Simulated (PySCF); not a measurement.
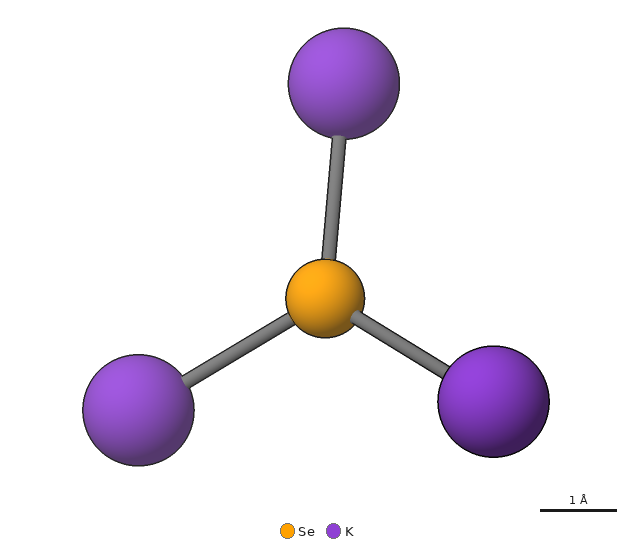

A ball-and-stick model of a molecule.

State: charge +1, singlet. The computed structure is the end point of a PBE0/def2-TZVP optimisation.

Which formula does it have?

K₃Se⁺, 4 atoms: 3 potassium and 1 selenium.

How many atoms are distinct by symmetry?

2: 1 Se, 3 K.

Count the bonded pairs by element.

3 K–Se. Sticks follow a distance rule.

More results for the same structure follow; atom numbers are the same in all pictures, views and colours differ.

## Shape

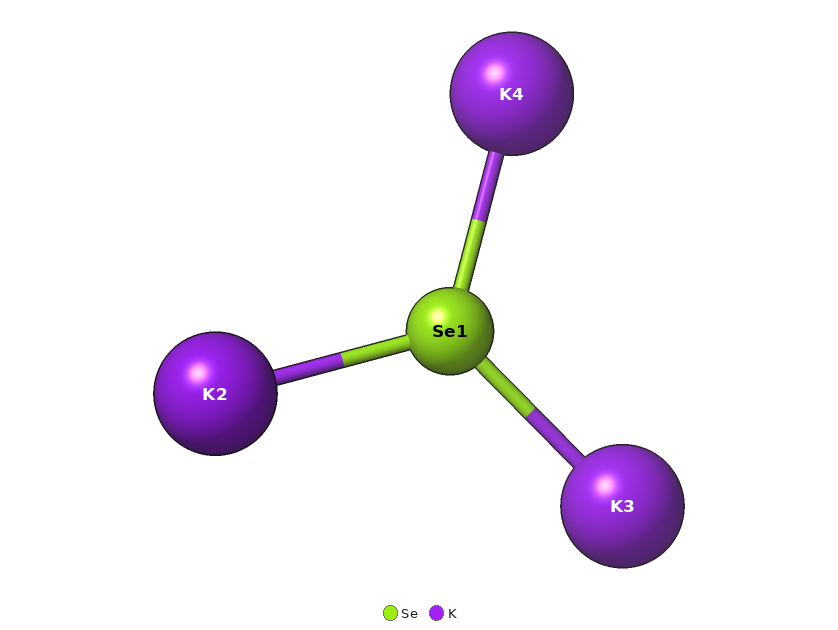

Give the bond lengths.

```tsv
bond	length (Å)
Se1–K2	2.959
Se1–K3	2.959
Se1–K4	2.959
```

## Electronic properties

Properties computed with RKS-based PBE0, Se def2-TZVP, K def2-TZVP; non-relativistic; density fitting (PySCF 2.14.0).

What is the harmonic zero-point energy?

4.1 kJ/mol.

Estimate the LUMO energy (Kohn–Sham orbital).

−3.66 eV.

What is the HOMO energy (Kohn–Sham orbital)?

−7.02 eV.

What is the mean static polarisability?

111.3 bohr³.

## Charges

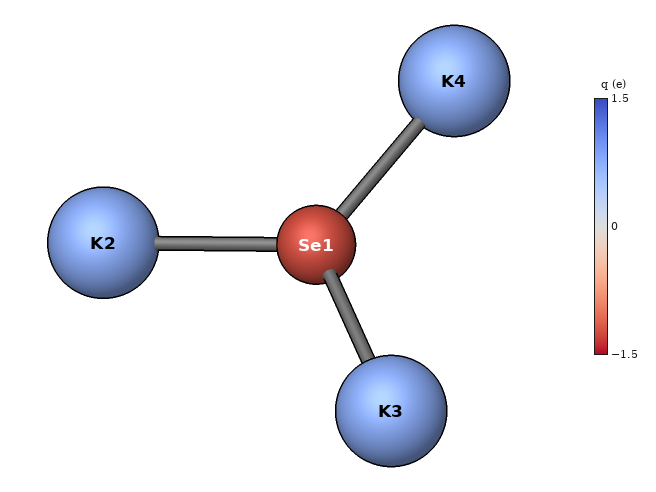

Atoms are coloured by their Mulliken charges. Method: RKS-based PBE0, Se def2-TZVP, K def2-TZVP; non-relativistic; density fitting (PySCF 2.14.0).

Give the Mulliken charges atom by atom.

```tsv
atom	value (e)
Se1	−1.21
K2	0.74
K3	0.74
K4	0.74
```

## Vibrations

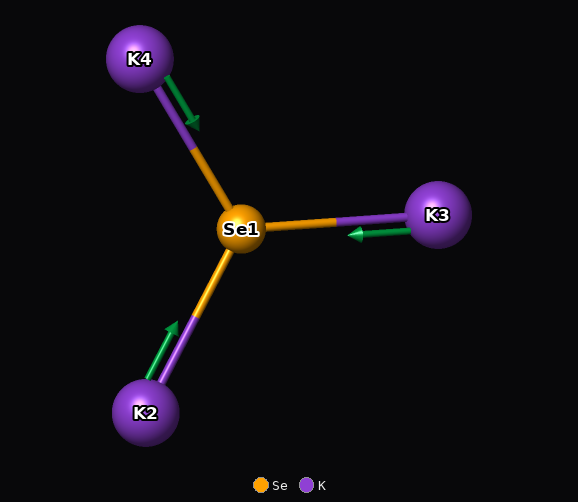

The arrows show one normal mode. Harmonic vibrations computed with RKS-based PBE0, Se def2-TZVP, K def2-TZVP; non-relativistic; density fitting (PySCF 2.14.0) at a stationary point of the same level.

Describe the motion.

Mostly in-phase stretching of 3 K–Se bonds.

At what wavenumber does it lie?

157 cm⁻¹, infrared intensity 0.0 km/mol; it is mode 4 of 6 counted from the lowest.

Mulliken values depend strongly on the basis set and can even reverse the polarity of a bond.

Cost: the PySCF run behind this (4 atoms in its input) took 50 s (wall time) on 4 threads (processor not recorded).
